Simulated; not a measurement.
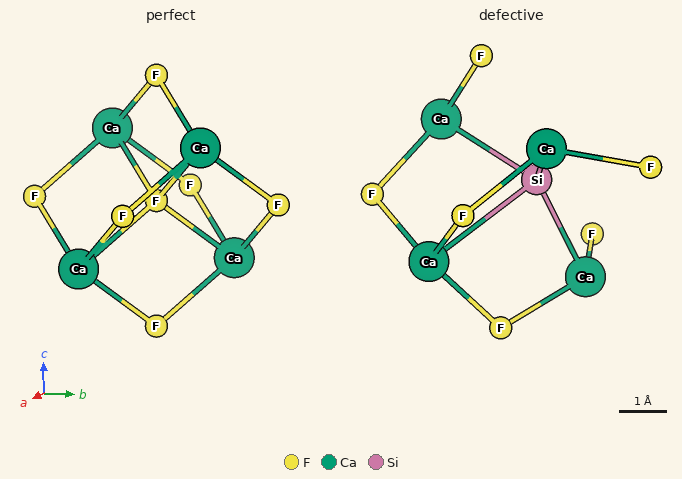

Left: perfect CaF2. Right: the same region with one point defect, after relaxing the atoms in a supercell of 96 sites. A ball-and-stick model of the atoms within 3.8 Å of one point, seen slightly off an axis.

The calculation used DFT, PBEsol, PAW, plane waves. Set-up: plane-wave cutoff 420 eV; k-point mesh 1 × 1 × 1; mesh shifted by (0.25, 0.25, 0.25); collinear spin. Fermi-Dirac smearing of 0.01 eV. A uniform background neutralises the charged cell. The axes drawn are those of the host's conventional cell.

**What kind of defect was made?**

A fluorine atom is replaced by silicon.

The charge state of the cell is −2.

**How does the lattice respond?**

In the host the F atom has 4 Ca at 2.35 Å, 6 F at 2.71 Å; the Si atom ends with 3 Ca at 2.57 to 2.70 Å, 1 F at 2.93 Å. Of the host's atoms, a fluorine atom moves furthest from its site, by 1.89 Å. The Si atom itself moves 1.01 Å from where it was put. The cell's net moment is 1.00 μB.

Limits of the set-up: the cell is charged, on a uniform background, and energies carry no finite-size correction.

The PBEsol relaxation behind this (96 atoms in its input) took 33 s on one NVIDIA GB200 GPU, with 8 threads of Arm Neoverse V2. The command was `dft run in.yaml --threads 8 --pin off --max-ram 118750MiB --runs-dir r --events-out ev --progress --plain --backend cuda --devices 0, --max-vram 170GiB`. The machine was shared, and the program was a development build.
